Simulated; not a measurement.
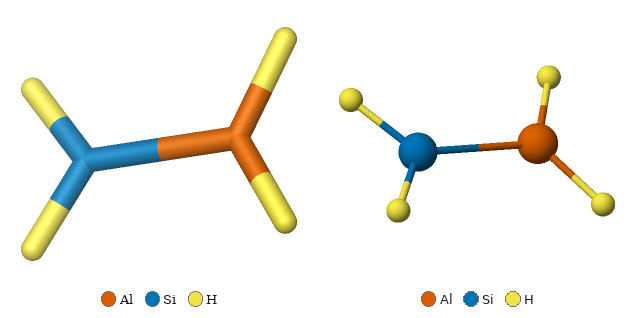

Both panels show the same species.

State: neutral, doublet.

What is the molecular formula?

AlH₄Si, 6 atoms: 1 aluminium, 4 hydrogen and 1 silicon.

Name functional groups in it.

Among them: Si–H bond.

The parts below concern this one geometry. Atoms keep their numbers from picture to picture. The computed structure is the end point of a PBE0-D4/def2-TZVP optimisation. No frequency run is at hand to confirm it as a minimum.

### Geometry

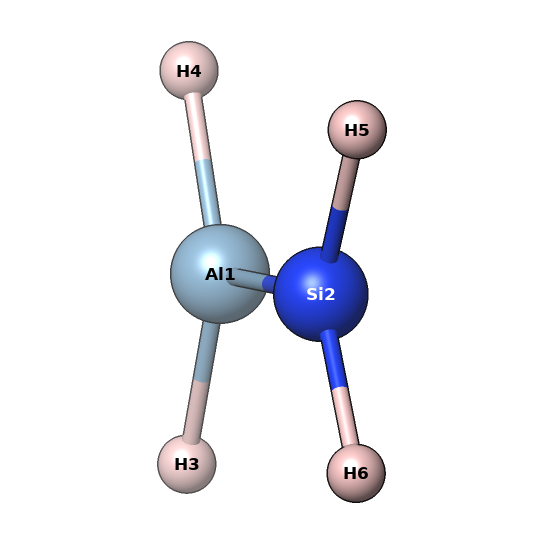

Al1 lies behind Si2. The molecule seen a little off the Si2–Al1 bond, Si2 in front. Depth is shown by fading: the farther an atom, the more it takes the colour of the background. No frequency run is at hand to confirm it as a minimum.

What is the torsion angle H5–Si2–Al1–H3? The sign is positive where the front bond must turn clockwise to cover the back bond.

180°, antiperiplanar (anti).

### Dipole moment

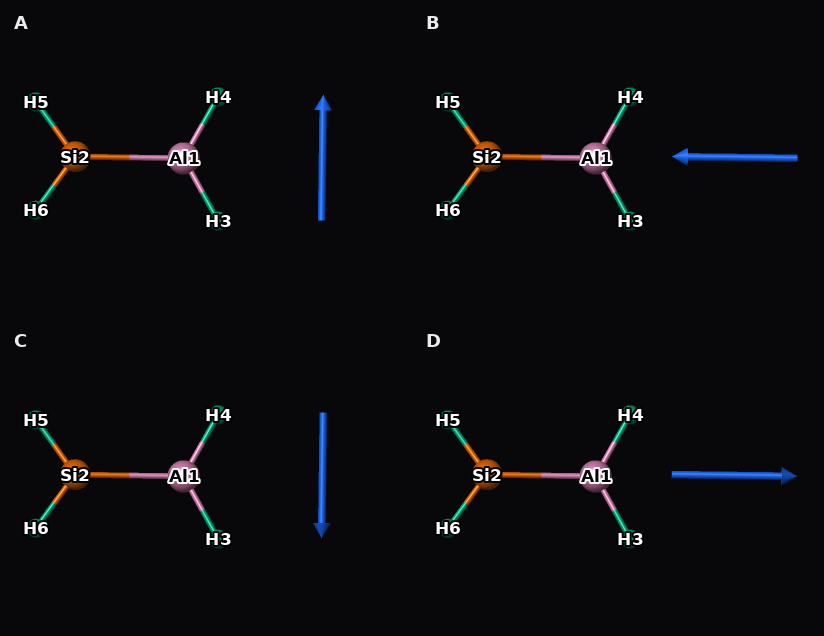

The same molecule four times, each with an arrow. No frequency run is at hand to confirm it as a minimum. Properties computed with UKS PBE0-D4/def2-TZVP.

Which arrow points along the dipole moment, from the negative to the positive end?

B. The dipole moment is 0.30 D; it points from the side of H3, H4 to the side of H5, H6 (the outermost atoms at the two ends).

### Charges

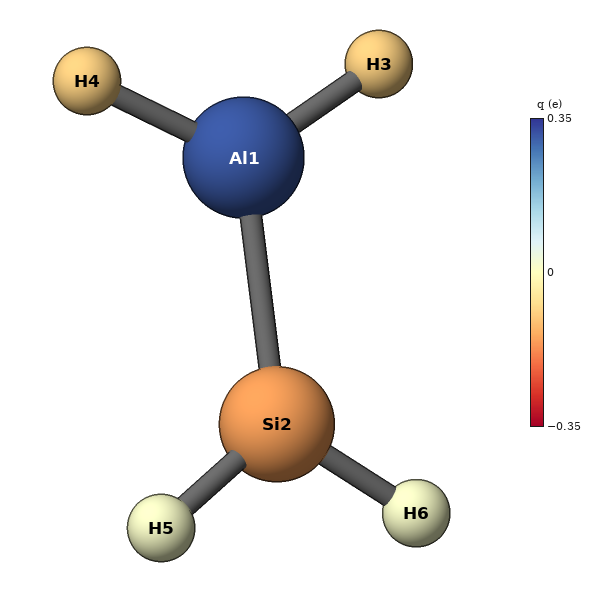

Atoms are coloured by their Mulliken charges. No frequency run is at hand to confirm it as a minimum. Level of theory: UKS PBE0-D4/def2-TZVP.

List the Mulliken charges.

| atom | value (e) |
| --- | --- |
| Al1 | 0.31 |
| Si2 | −0.15 |
| H3 | −0.09 |
| H4 | −0.09 |
| H5 | 0.01 |
| H6 | 0.01 |

### Electronic properties

No frequency run is at hand to confirm it as a minimum. Properties computed with UHF-CCSD(T), frozen core/def2-TZVPP.

Computed properties:

- ⟨S²⟩ of the determinant: 0.767
- T1 diagnostic: 0.015

Mulliken values depend strongly on the basis set and can even reverse the polarity of a bond.

Wall times with 6 atoms in the input: CCSD(T)/def2-TZVPP, 10 s; PBE0-D4/def2-TZVP relaxation, 18 s. They ran on 2 threads of Intel Xeon 6975P-C. Launch command: `dft run in.yaml --threads 2 --pin off --events-out ev --progress --plain --max-ram 4352MiB`. Each time covers all that its run computed. The hosts were shared with other jobs. The program was a development build.
